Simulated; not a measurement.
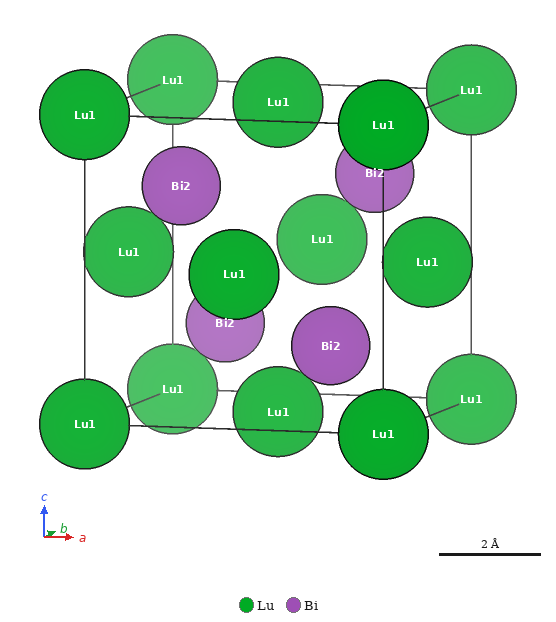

*The input geometry (spheres-only view of the cell 4 times as large as that of the calculation, set on its symmetry axes, seen slightly off an axis; atoms are numbered from 1 in the order of the input). An atom can appear more than once, as a periodic image.*

## Run report: LuBi, geometry relaxation (part 1 of 2)

LuBi (F-43m, 2 atoms in the cell), computed with DFT, LDA, PAW with the program's default frozen-core files, scalar-relativistic, no spin polarisation.

The structure was built on a prototype by a generator; it need not be a known phase. It belongs to a series of runs on one base structure; here: cell relaxed at zero pressure. Figures and captions count atoms from 1; the log counts them from 0 in places.

Log
```
Engine: dft, aarch64-unknown-linux-gnu
Pseudopotentials: kind: paw
Pseudopotential: Lu, paw, valence charge 25, recommended cutoff 420 eV (normal), Lu.paw
Pseudopotential: Bi, paw, valence charge 15, recommended cutoff 420 eV (normal), Bi.paw
Functional definition: SPW92
  exchange = slater_x
  correlation = pw_c
Crystal: 2 atoms, lattice volume = 60.000 Å³
Basis set: ecut = 420 eV, 1211 PW (Γ)
Bands: 24, of which v1, the nominal top of the filled ones, is band 20 counted from 1 (19 counted from 0)
Symmetry: 24 space group operations
Space group: F-43m (ITA 216), of the structure as read, at distance tolerance 3.9e-5 Å
k-points: 72 of 1728 (time reversal used)
Non-local potential: Lu, projectors of the file, l = 0: 3, l = 1: 2, l = 2: 2, l = 3: 3
Non-local potential: Bi, projectors of the file, l = 0: 2, l = 1: 2, l = 2: 2, l = 3: 2
PAW form: soft (Blöchl's): semilocal exchange-correlation on the pseudo side does not see the compensation charge
PAW frozen core: Lu, regenerated for the run's functional, and the local potential with it (the file was generated under x = pbe(κ = 0.804, μ = 0.2195149727645171), c = pbe(β = 0.06672455060314922))
PAW frozen core: Bi, regenerated for the run's functional, and the local potential with it (the file was generated under x = pbe(κ = 0.804, μ = 0.2195149727645171), c = pbe(β = 0.06672455060314922))
PAW one-centre angular grid: Lu, 590 points (default); XC on 64 Gauss nodes
PAW one-centre angular grid: Bi, 590 points (default); XC on 64 Gauss nodes
Initial density: superposition of atomic densities (neutral atoms: chi_scale 0, normalization atom), corrected by the library's trained network
Initial wavefunctions: pseudopotential atomic-orbital guess
Functional: x = slater, c = lda
SCF iter   1: F=—  HF=-26578.421522 eV  |F-HF|=—  |Δ(HF+E_count)|=         —  Δρ=3.83e-3  dr2=4.97e-3  ethr=1.77e-3  ⟨swp⟩=5.2  Hψ=8894  notcnv=0
preconditioner: auto → none  [insulator: Δε(μ)=0.892 eV  Ē_g=15.621 eV  σ=0.080 eV  W_gap=0.99  n_scr=14 (ndim 8)  ℏωp=29.6 eV  f_vac=0.055  D(μ)=0.00/eV (n_scr^D=0)  ε∞_Penn≈4.6]
SCF iter   2: F=—  HF=-26578.419549 eV  |F-HF|=—  |Δ(HF+E_count)|=   1.97e-3  Δρ=1.49e-3  dr2=7.84e-4  ethr=1.24e-5  ⟨swp⟩=3.3  Hψ=4575  notcnv=0
SCF iter   3: F=—  HF=-26578.419848 eV  |F-HF|=—  |Δ(HF+E_count)|=   2.99e-4  Δρ=7.53e-4  dr2=2.42e-4  ethr=1.96e-6  ⟨swp⟩=2.0  Hψ=3188  notcnv=0
SCF iter   4: F=—  HF=-26578.419753 eV  |F-HF|=—  |Δ(HF+E_count)|=   9.49e-5  Δρ=2.18e-4  dr2=1.74e-5  ethr=6.05e-7  ⟨swp⟩=3.2  Hψ=3979  notcnv=0
SCF iter   5: F=—  HF=-26578.419754 eV  |F-HF|=—  |Δ(HF+E_count)|=   1.07e-6  Δρ=4.93e-5  dr2=8.61e-7  ethr=4.35e-8  ⟨swp⟩=2.5  Hψ=3270  notcnv=0
SCF iter   6: F=-26578.419754 eV  HF=-26578.419754 eV  |F-HF|=3.30e-8  |Δ(HF+E_count)|=   5.41e-8  Δρ=1.10e-5  dr2=3.23e-8  ethr=2.50e-10  ⟨swp⟩=7.7  Hψ=10896  notcnv=0
SCF 1 converged in 6 iterations: F = -26578.419754 eV  dr2 = 3.23e-8
  greatest PAW one-centre occupation: 0.998 electrons in one spin orbital (limit 2), on the Lu atom at site 0 (counted from 0), in its partial waves of l = 0
relax step   1: F+E_penalty+E_count = -26578.41975419 eV  Δ(F+E_penalty+E_count) = +0.000e0 eV  max|allowed force component| = 3.377e-16 eV/Å  Δτ_max = 0.0000 Å  P = +18.303 GPa  Ω = 60.000 Å³  (6 SCF iters, dr2 threshold 1.00e-7 eV, accepted)
Crystal: 2 atoms, lattice volume = 69.210 Å³
Basis set: ecut = 420 eV, 1363 PW (Γ)
Initial density: handed on by an earlier stage of this run
Initial wavefunctions: those handed on with the density
iter 1 solved again at ethr=2.36e-4 eV; its pass at ethr=3.10e-3 eV (dr2=9.44e-2 eV) is discarded
SCF iter   1: F=—  HF=-26579.127429 eV  |F-HF|=—  |Δ(HF+E_count)|=         —  Δρ=8.08e-3  dr2=9.45e-2  ethr=2.36e-4  ⟨swp⟩=1.9  Hψ=15951  notcnv=0
preconditioner: auto → none  [insulator: Δε(μ)=1.282 eV  Ē_g=15.464 eV  σ=0.080 eV  W_gap=1.00  n_scr=14 (ndim 8)  ℏωp=27.5 eV  f_vac=0.129  D(μ)=0.00/eV (n_scr^D=0)  ε∞_Penn≈4.2]
SCF iter   2: F=—  HF=-26579.094409 eV  |F-HF|=—  |Δ(HF+E_count)|=   3.30e-2  Δρ=3.45e-3  dr2=7.92e-3  ethr=2.36e-4  ⟨swp⟩=4.2  Hψ=4037  notcnv=0
SCF iter   3: F=—  HF=-26579.091265 eV  |F-HF|=—  |Δ(HF+E_count)|=   3.14e-3  Δρ=1.22e-3  dr2=1.04e-3  ethr=1.98e-5  ⟨swp⟩=3.2  Hψ=4861  notcnv=0
SCF iter   4: F=—  HF=-26579.091055 eV  |F-HF|=—  |Δ(HF+E_count)|=   2.10e-4  Δρ=6.78e-4  dr2=2.05e-4  ethr=2.60e-6  ⟨swp⟩=3.4  Hψ=4610  notcnv=0
SCF iter   5: F=—  HF=-26579.090917 eV  |F-HF|=—  |Δ(HF+E_count)|=   1.38e-4  Δρ=1.77e-4  dr2=1.32e-5  ethr=5.13e-7  ⟨swp⟩=3.0  Hψ=4334  notcnv=0
SCF iter   6: F=—  HF=-26579.090919 eV  |F-HF|=—  |Δ(HF+E_count)|=   2.21e-6  Δρ=3.33e-5  dr2=5.33e-7  ethr=3.29e-8  ⟨swp⟩=3.3  Hψ=3767  notcnv=0
SCF iter   7: F=—  HF=-26579.090919 eV  |F-HF|=—  |Δ(HF+E_count)|=   2.35e-7  Δρ=1.60e-5  dr2=1.24e-7  ethr=5.00e-10  ⟨swp⟩=7.0  Hψ=10328  notcnv=0
SCF iter   8: F=-26579.090919 eV  HF=-26579.090919 eV  |F-HF|=5.81e-8  |Δ(HF+E_count)|=   2.35e-7  Δρ=7.87e-6  dr2=2.37e-8  ethr=3.10e-10  ⟨swp⟩=6.9  Hψ=9713  notcnv=0
SCF 2 converged in 8 iterations: F = -26579.090919 eV  dr2 = 2.37e-8
relax step   2: F+E_penalty+E_count = -26579.09091880 eV  Δ(F+E_penalty+E_count) = -6.712e-1 eV  max|allowed force component| = 2.567e-16 eV/Å  Δτ_max = 0.0000 Å  P = +6.359 GPa  Ω = 69.210 Å³  energy of the carried Pulay correction = -1.954e-3 eV  (8 SCF iters, dr2 threshold 2.00e-7 eV, accepted)
Crystal: 2 atoms, lattice volume = 75.352 Å³
Basis set: ecut = 420 eV, 1459 PW (Γ)
iter 1 solved again at ethr=6.94e-5 eV; its pass at ethr=3.10e-3 eV (dr2=2.78e-2 eV) is discarded
SCF iter   1: F=—  HF=-26579.247070 eV  |F-HF|=—  |Δ(HF+E_count)|=         —  Δρ=4.29e-3  dr2=2.92e-2  ethr=6.94e-5  ⟨swp⟩=3.2  Hψ=15754  notcnv=0
preconditioner: auto → none  [insulator: Δε(μ)=1.365 eV  Ē_g=15.322 eV  σ=0.080 eV  W_gap=1.00  n_scr=14 (ndim 8)  ℏωp=26.4 eV  f_vac=0.145  D(μ)=0.00/eV (n_scr^D=0)  ε∞_Penn≈4.0]
SCF iter   2: F=—  HF=-26579.237356 eV  |F-HF|=—  |Δ(HF+E_count)|=   9.71e-3  Δρ=1.80e-3  dr2=2.71e-3  ethr=6.94e-5  ⟨swp⟩=3.5  Hψ=3890  notcnv=0
SCF iter   3: F=—  HF=-26579.236438 eV  |F-HF|=—  |Δ(HF+E_count)|=   9.18e-4  Δρ=7.02e-4  dr2=3.73e-4  ethr=6.78e-6  ⟨swp⟩=3.4  Hψ=5078  notcnv=0
SCF iter   4: F=—  HF=-26579.236379 eV  |F-HF|=—  |Δ(HF+E_count)|=   5.87e-5  Δρ=4.16e-4  dr2=7.65e-5  ethr=9.33e-7  ⟨swp⟩=3.0  Hψ=4081  notcnv=0
SCF iter   5: F=—  HF=-26579.236330 eV  |F-HF|=—  |Δ(HF+E_count)|=   4.88e-5  Δρ=9.37e-5  dr2=3.79e-6  ethr=1.91e-7  ⟨swp⟩=3.0  Hψ=4395  notcnv=0
SCF iter   6: F=-26579.236330 eV  HF=-26579.236330 eV  |F-HF|=2.81e-8  |Δ(HF+E_count)|=   2.09e-7  Δρ=1.55e-5  dr2=7.77e-8  ethr=5.00e-10  ⟨swp⟩=6.0  Hψ=11650  notcnv=0
SCF 3 converged in 6 iterations: F = -26579.236330 eV  dr2 = 7.77e-8
relax step   3: F+E_penalty+E_count = -26579.23632985 eV  Δ(F+E_penalty+E_count) = -1.454e-1 eV  max|allowed force component| = 2.405e-16 eV/Å  Δτ_max = 0.0000 Å  P = +1.591 GPa  Ω = 75.352 Å³  energy of the carried Pulay correction = -3.111e-3 eV  (6 SCF iters, dr2 threshold 2.00e-7 eV, accepted)
Crystal: 2 atoms, lattice volume = 78.685 Å³
Basis set: ecut = 420 eV, 1471 PW (Γ)
iter 1 solved again at ethr=1.70e-5 eV; its pass at ethr=3.10e-3 eV (dr2=6.79e-3 eV) is discarded
SCF iter   1: F=—  HF=-26579.250568 eV  |F-HF|=—  |Δ(HF+E_count)|=         —  Δρ=2.07e-3  dr2=7.12e-3  ethr=1.70e-5  ⟨swp⟩=3.0  Hψ=15213  notcnv=0
preconditioner: auto → none  [insulator: Δε(μ)=1.395 eV  Ē_g=15.265 eV  σ=0.080 eV  W_gap=1.00  n_scr=14 (ndim 8)  ℏωp=25.8 eV  f_vac=0.150  D(μ)=0.00/eV (n_scr^D=0)  ε∞_Penn≈3.9]
SCF iter   2: F=—  HF=-26579.248372 eV  |F-HF|=—  |Δ(HF+E_count)|=   2.20e-3  Δρ=9.84e-4  dr2=8.54e-4  ethr=1.70e-5  ⟨swp⟩=2.7  Hψ=3887  notcnv=0
SCF iter   3: F=—  HF=-26579.248050 eV  |F-HF|=—  |Δ(HF+E_count)|=   3.22e-4  Δρ=3.76e-4  dr2=1.15e-4  ethr=2.13e-6  ⟨swp⟩=3.0  Hψ=4404  notcnv=0
SCF iter   4: F=—  HF=-26579.248025 eV  |F-HF|=—  |Δ(HF+E_count)|=   2.51e-5  Δρ=2.00e-4  dr2=1.79e-5  ethr=2.87e-7  ⟨swp⟩=3.0  Hψ=4448  notcnv=0
SCF iter   5: F=—  HF=-26579.248016 eV  |F-HF|=—  |Δ(HF+E_count)|=   9.21e-6  Δρ=4.76e-5  dr2=9.67e-7  ethr=4.49e-8  ⟨swp⟩=3.0  Hψ=4442  notcnv=0
SCF iter   6: F=-26579.248016 eV  HF=-26579.248016 eV  |F-HF|=1.03e-8  |Δ(HF+E_count)|=   6.06e-8  Δρ=7.61e-6  dr2=1.92e-8  ethr=5.00e-10  ⟨swp⟩=6.3  Hψ=9073  notcnv=0
SCF 4 converged in 6 iterations: F = -26579.248016 eV  dr2 = 1.92e-8
relax step   4: F+E_penalty+E_count = -26579.24801606 eV  Δ(F+E_penalty+E_count) = -1.169e-2 eV  max|allowed force component| = 2.405e-16 eV/Å  Δτ_max = 0.0000 Å  P = -0.350 GPa  Ω = 78.685 Å³  energy of the carried Pulay correction = -3.696e-3 eV  (6 SCF iters, dr2 threshold 2.00e-7 eV, accepted)
Crystal: 2 atoms, lattice volume = 78.038 Å³
iter 1 solved again at ethr=5.53e-7 eV; its pass at ethr=3.10e-3 eV (dr2=2.21e-4 eV) is discarded
SCF iter   1: F=—  HF=-26579.248922 eV  |F-HF|=—  |Δ(HF+E_count)|=         —  Δρ=3.85e-4  dr2=2.42e-4  ethr=5.53e-7  ⟨swp⟩=5.2  Hψ=12880  notcnv=0
preconditioner: auto → none  [insulator: Δε(μ)=1.358 eV  Ē_g=15.268 eV  σ=0.080 eV  W_gap=1.00  n_scr=14 (ndim 8)  ℏωp=25.9 eV  f_vac=0.136  D(μ)=0.00/eV (n_scr^D=0)  ε∞_Penn≈3.9]
SCF iter   2: F=—  HF=-26579.248839 eV  |F-HF|=—  |Δ(HF+E_count)|=   8.32e-5  Δρ=1.81e-4  dr2=2.78e-5  ethr=5.53e-7  ⟨swp⟩=3.3  Hψ=4577  notcnv=0
SCF iter   3: F=—  HF=-26579.248843 eV  |F-HF|=—  |Δ(HF+E_count)|=   3.27e-6  Δρ=6.94e-5  dr2=4.03e-6  ethr=6.94e-8  ⟨swp⟩=3.0  Hψ=3901  notcnv=0
SCF iter   4: F=—  HF=-26579.248841 eV  |F-HF|=—  |Δ(HF+E_count)|=   1.83e-6  Δρ=4.06e-5  dr2=7.55e-7  ethr=1.01e-8  ⟨swp⟩=3.0  Hψ=4402  notcnv=0
SCF iter   5: F=-26579.248841 eV  HF=-26579.248841 eV  |F-HF|=1.24e-8  |Δ(HF+E_count)|=   1.75e-7  Δρ=1.25e-5  dr2=7.21e-8  ethr=5.00e-10  ⟨swp⟩=6.0  Hψ=8989  notcnv=0
SCF 5 converged in 5 iterations: F = -26579.248841 eV  dr2 = 7.21e-8
relax step   5: F+E_penalty+E_count = -26579.24884050 eV  Δ(F+E_penalty+E_count) = -8.244e-4 eV  max|allowed force component| = 2.128e-16 eV/Å  Δτ_max = 0.0000 Å  P = -0.002 GPa  Ω = 78.038 Å³  energy of the carried Pulay correction = -3.585e-3 eV  (5 SCF iters, dr2 threshold 2.00e-7 eV, accepted)
Initial wavefunctions: pseudopotential atomic-orbital guess (no wavefunctions were taken with the density)
iter 1 solved again at ethr=1.57e-7 eV; its pass at ethr=3.10e-3 eV (dr2=6.29e-5 eV) is discarded
SCF iter   1: F=—  HF=-26579.254356 eV  |F-HF|=—  |Δ(HF+E_count)|=         —  Δρ=1.35e-3  dr2=4.51e-5  ethr=1.57e-7  ⟨swp⟩=4.5  Hψ=15509  notcnv=0
preconditioner: auto → none  [insulator: Δε(μ)=1.363 eV  Ē_g=15.268 eV  σ=0.080 eV  W_gap=1.00  n_scr=14 (ndim 8)  ℏωp=25.9 eV  f_vac=0.140  D(μ)=0.00/eV (n_scr^D=0)  ε∞_Penn≈3.9]
SCF iter   2: F=—  HF=-26579.255107 eV  |F-HF|=—  |Δ(HF+E_count)|=   7.51e-4  Δρ=6.78e-4  dr2=1.61e-5  ethr=1.13e-7  ⟨swp⟩=3.6  Hψ=3866  notcnv=0
SCF iter   3: F=—  HF=-26579.255275 eV  |F-HF|=—  |Δ(HF+E_count)|=   1.68e-4  Δρ=4.07e-4  dr2=5.25e-6  ethr=4.03e-8  ⟨swp⟩=3.0  Hψ=3778  notcnv=0
SCF iter   4: F=—  HF=-26579.255329 eV  |F-HF|=—  |Δ(HF+E_count)|=   5.33e-5  Δρ=1.66e-4  dr2=6.64e-7  ethr=1.31e-8  ⟨swp⟩=2.0  Hψ=2881  notcnv=0
SCF iter   5: F=—  HF=-26579.255351 eV  |F-HF|=—  |Δ(HF+E_count)|=   2.21e-5  Δρ=4.06e-5  dr2=4.31e-8  ethr=1.66e-9  ⟨swp⟩=2.0  Hψ=2624  notcnv=0
SCF iter   6: F=—  HF=-26579.255352 eV  |F-HF|=—  |Δ(HF+E_count)|=   9.02e-7  Δρ=4.69e-6  dr2=6.49e-10  ethr=1.08e-10  ⟨swp⟩=2.3  Hψ=3196  notcnv=0
SCF iter   7: F=—  HF=-26579.255352 eV  |F-HF|=—  |Δ(HF+E_count)|=   1.23e-8  Δρ=4.22e-7  dr2=2.03e-11  ethr=1.00e-12  ⟨swp⟩=8.1  Hψ=14726  notcnv=0
SCF iter   8: F=-26579.255352 eV  HF=-26579.255352 eV  |F-HF|=7.28e-12  |Δ(HF+E_count)|=  6.91e-11  Δρ=6.26e-8  dr2=1.21e-12  ethr=1.00e-12  ⟨swp⟩=7.8  Hψ=11255  notcnv=0
SCF 6 converged in 8 iterations: F = -26579.255352 eV  dr2 = 1.21e-12
relax step   6: F+E_penalty+E_count = -26579.25535165 eV  Δ(F+E_penalty+E_count) = -6.511e-3 eV  max|allowed force component| = 2.082e-16 eV/Å  Δτ_max = 0.0000 Å  P = +0.121 GPa  Ω = 78.038 Å³  stress off target by 1.21e-1 GPa  SCF on the basis re-selected at this cell (its energy is not comparable with the rows above)  (8 SCF iters)
basis re-selected at this cell: Δ(F+E_penalty+E_count) = -6.511e-3 eV, ΔP = +0.123 GPa vs the last step (what re-selecting the basis moved, of the pressure what is left beyond the Pulay correction that the steps carried, after the strain that the cell walked since its last selection, with what the two solves' SCF thresholds leave and, on support functions, any second-order correction that the steps lacked; it is no measure of the basis error at this ecutwfc). The dense FFT grid was sized anew with the basis: this SCF ran on 36×36×36 points, the steps before it on 30×30×30, so part of this shift can come from that change (see relax.cell in the input reference). This SCF's stress stands 1.21e-1 GPa from its target on what of the cell is left free (relax.cell.stress_tol is 5.00e-2 GPa) and its largest allowed force component is 2.08e-16 eV/Å (relax.f_tol is 5.00e-3 eV/Å): not within both, so this SCF does not close the relaxation
Crystal: 2 atoms, lattice volume = 78.255 Å³
iter 1 solved again at ethr=7.08e-8 eV; its pass at ethr=3.10e-3 eV (dr2=2.83e-5 eV) is discarded
```

The run behind this (2 atoms in its input) took 2 min on one thread of Arm Neoverse V1, with a peak memory of 0.45 GiB. The command was `dft run input.yaml --threads 1 --pin off --max-ram 2048MiB --backend cpu --events-out ev --progress --plain --runs-dir out`. The host was shared, so the time is rough. The program was a development build.
